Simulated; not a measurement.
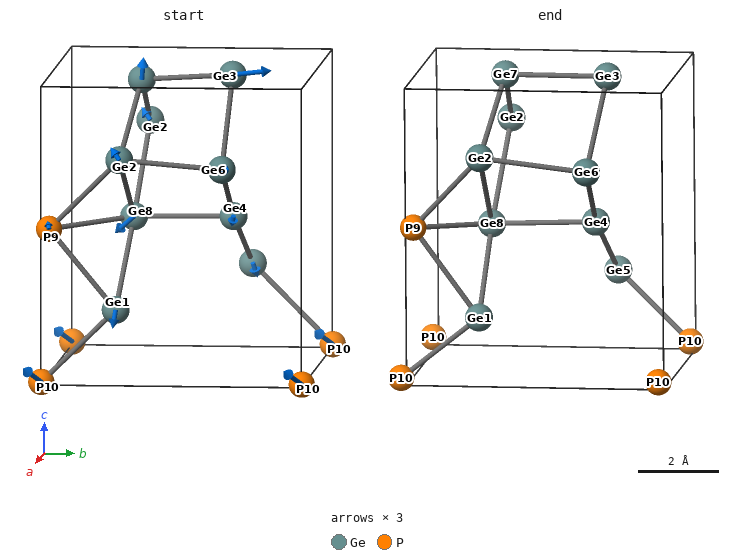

The structure of crystalline Ge4P (a generated structure, set up in P1) (coarse preliminary run) before (left) and after (right) a relaxation, at one scale. The blue arrows give the displacements (the part carried along by the change of the cell is left out), 3 times their true length.

The picture is a ball-and-stick view of the cell of the calculation, seen slightly off an axis.

These are results of an electronic-structure code, DFT PBE, scalar-relativistic, plane waves, PAW, not measurements. (plane-wave cutoff 420 eV; k-point mesh 6 × 4 × 4; occupations gaussian; smearing width 0.2 eV; no spin polarisation; cell and atoms relaxed; force threshold 0.025 eV/Å; at most 60 steps)

What changed between the two?

The run was cut off at its time limit before the relaxation converged, so the last structure is only a point on the way. The atom that moves furthest relative to the cell is Ge3 (0.33 Å along [−2 3 0]). By element the largest moves are Ge 0.33 Å, P 0.31 Å. The drawn cell changes at constant volume: a 3.907 → 3.981 Å (+1.9 %), b 6.705 → 6.612 Å (−1.4 %), c 7.790 → 7.745 Å (−0.6 %), α 87.4° → 88.3°, β 90.1° → 89.9°, γ 89.9° → 90.2°. Among the contacts that change: Ge3–P10 3.109 → 2.598 Å, Ge5–P10 2.877 → 2.564 Å, Ge1–Ge7 3.037 → 2.788 Å, Ge2–Ge8 2.787 → 3.024 Å. Bond angles that change, for instance: Ge7–Ge3–P10 152.0° → 134.8°, Ge2–P10–Ge3 120.4° → 105.3°, Ge5–Ge3–Ge7 103.8° → 91.5°. The space group stays P1 (No. 1). Over 2 geometry steps the energy falls by 95.8 meV per atom. The largest force component goes from 1.4 to 0.22 eV/Å. Pressure: 1.96 GPa at the start and 0.49 GPa at the end.

Run time: the PBE cell relaxation behind this (10 atoms in its input) was stopped at its time limit after 6.5 min of wall time on one thread of Arm Neoverse V1, with a peak memory of 0.77 GiB. The command was `dft run input.yaml --threads 1 --pin off --max-ram 2048MiB --backend cpu --events-out ev --progress --plain --runs-dir out`. The host was shared with other jobs. The program was a development build.
